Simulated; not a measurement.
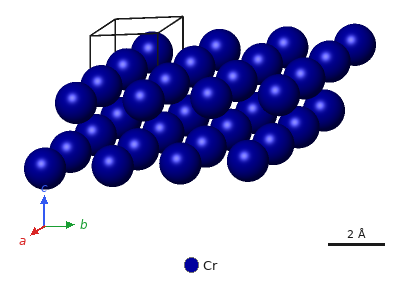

This is the input geometry for a relaxation of solid Cr (built on the hcp type). A spheres-only model of the cell of the calculation, repeated 4 × 4 × 1 with one cell outlined, seen slightly off an axis.

Level of theory: DFT r2SCAN, scalar-relativistic, plane waves, PAW.

Input file:
```yaml
crystal:
  lattice:
    - [2.4829978007, 0.0, 0.0]
    - [-1.2414989004, 2.1503391729, 0.0]
    - [0.0, 0.0, 4.4628094321]
  atoms:
    - { symbol: Cr, position: [0.3333333333, 0.6666666667, 0.75], spin: 2.0 }
    - { symbol: Cr, position: [0.6666666667, 0.3333333333, 0.25], spin: 2.0 }
basis:
  ecutwfc: 600
  ecutrho_ratio: 5
kpoints:
  mp_grid: { grid: [20, 20, 10] }
hamiltonian:
  xc: r2scan
scf:
  occupations: { method: gaussian, width: 0.05 }
output:
  forces: true
  stress: true
  eigenvalues: true
  populations: true
magnetization:
  spin_polarized: true
relax:
  f_tol: 0.02
  max_steps: 40
  cell: { stress_tol: 0.2, fix: [volume] }
```

> Predict the outcome.

The atoms keep their places relative to the cell (all moves are under 0.005 Å). The drawn cell changes at constant volume: a = b 2.483 → 2.468 Å (−0.6 %), c 4.463 → 4.516 Å (+1.2 %). Some distances before and after: Cr1–Cr2 2.652 → 2.670 Å, Cr1–Cr1 2.483 → 2.468 Å. The space group stays P6_3/mmc (No. 194). The energy falls by 5.1 meV per cell of the calculation in 2 accepted moves (3 points after the start). All forces vanish by symmetry, so only the cell relaxes. The pressure goes from −5.05 to −4.60 GPa. The SCF was repeated once at an unchanged geometry on a basis and grid sized afresh for the cell, which shifted the energy by less than 0.05 meV per cell of the calculation at most. The program noted that the starting moments weren't kept. The run took roughly 4 core-minutes on a shared host.

History of the run:

```
step  E − E(0), meV/atom  pressure, GPa                      note
   0                0.00          -5.05                          
   1               -2.26          -4.77                          
   2               -2.56          -4.60                          
   3               -2.56          -4.60  same geometry, new basis
```

The structure at the end:

```
Cr
1.0
     2.46837    0.00000    0.00000
    -1.23418    2.13767    0.00000
     0.00000    0.00000    4.51587
Cr
2
Direct
  0.33333 0.66667 0.75000
  0.66667 0.33333 0.25000
```

After the run, drawn alike:

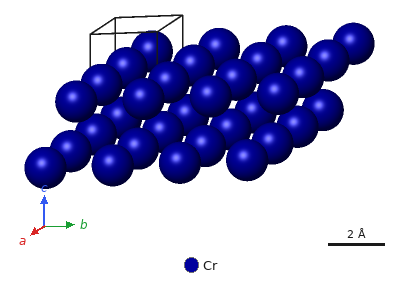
